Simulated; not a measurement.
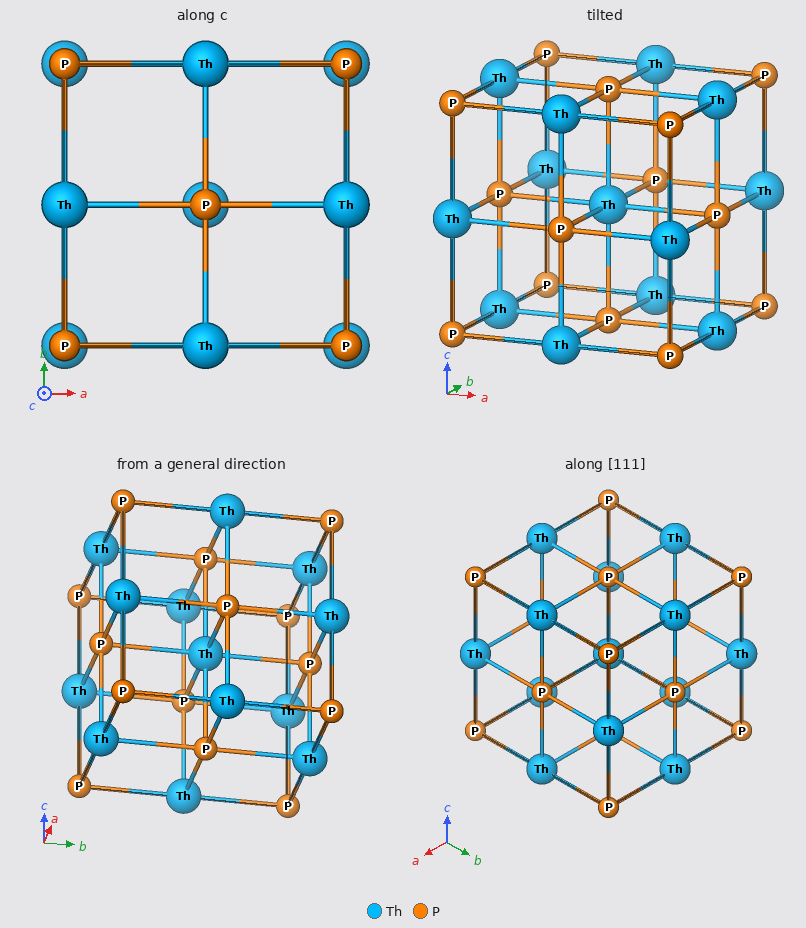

The crystal in a ball-and-stick representation, seen along the c axis, slightly off an axis, from a general direction and along [111]. The outline marks the conventional unit cell.

Treated as bonds: P–Th up to 3.71 Å (cut-off distances).

### Formula?

ThP. The cell holds 4 Th, 4 P, counting shared atoms by their share.

### State the space group and its number.

Fm-3m (No. 225), with Th on 4b and P on 4a.

### Give the prototype.

Rock salt (NaCl type).

### Which atoms are bonded to Th?

Each Th has six P in an octahedral arrangement.

Starting structure: a structure type known for this compound. The cell was then strained or its atoms displaced on purpose. It went into a calculation with the program.

Timing: the PBE single point behind this (2 atoms in its input) needed 1.7 s of wall time on 2 threads (processor not recorded). The program was a development build.
